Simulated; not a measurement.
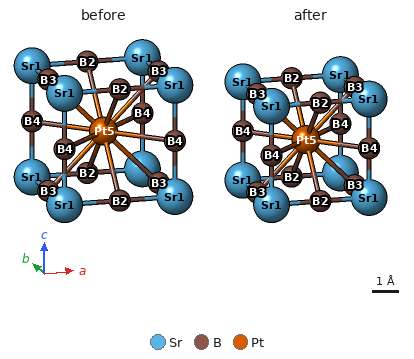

The structure of solid SrB3Pt (a generated structure, set up in Pm-3m) before (left) and after (right) a relaxation, at one scale.

A ball-and-stick model of the cell of the calculation, seen slightly off an axis.

The run lets cell and atoms move.

Method: Kohn-Sham DFT of a periodic cell, PBEsol, built-in PAW.

Input
```yaml
crystal:
  lattice:
    - [4.54056, 0.0, 0.0]
    - [0.0, 4.54056, 0.0]
    - [0.0, 0.0, 4.54056]
  atoms:
    - { symbol: Sr, position: [0.0, 0.0, 0.0] }
    - { symbol: B, position: [0.5, 0.0, 0.0] }
    - { symbol: B, position: [0.0, 0.5, 0.0] }
    - { symbol: B, position: [0.0, 0.0, 0.5] }
    - { symbol: Pt, position: [0.5, 0.5, 0.5] }
hamiltonian:
  xc: pbesol
  pseudopotentials: { kind: paw }
kpoints:
  mp_grid: { grid: [5, 5, 5] }
scf:
  occupations: { method: fermi_dirac, width: 0.05 }
output:
  forces: true
  stress: true
  eigenvalues: true
  write_density: true
  write_potential: true
  elf: true
  volumetric_format: npy
relax:
  f_tol: 0.01
  max_steps: 40
  cell: { stress_tol: 0.05, p_target: 10.0 }
```

Launched with:
```bash
dft run input.yaml --threads 2 --pin off --max-ram 5632MiB --backend cpu --events-out ev --progress --plain --runs-dir out
```

What changed between the two?

Answer. The energy rises by 0.252 eV per cell of the calculation in 5 accepted moves (6 points after the start). With the target pressure of 10 GPa, the enthalpy E + pV changes by −1.551 eV per cell of the calculation. All forces vanish by symmetry, so only the cell relaxes. The pressure goes from −2.87 to 9.95 GPa. At 1 point the geometry stayed and the basis and grid were re-selected for the new cell (energy shift of 5.4 meV per cell of the calculation at most each time). No atom moves by more than 0.005 Å relative to the cell. Cell: a = b = c 4.541 → 4.015 Å (−11.6 %). Volume −30.9 %. Some distances before and after: B2–Pt5 3.211 → 2.839 Å, Sr1–B2 2.270 → 2.007 Å. The space group stays Pm-3m (No. 221).

Run time: the PBEsol cell relaxation behind this (5 atoms in its input) took 7.5 s of wall time on 2 threads of Arm Neoverse V2, with a peak memory of 0.37 GiB. The host was shared, so the time is rough. The program was a development build.
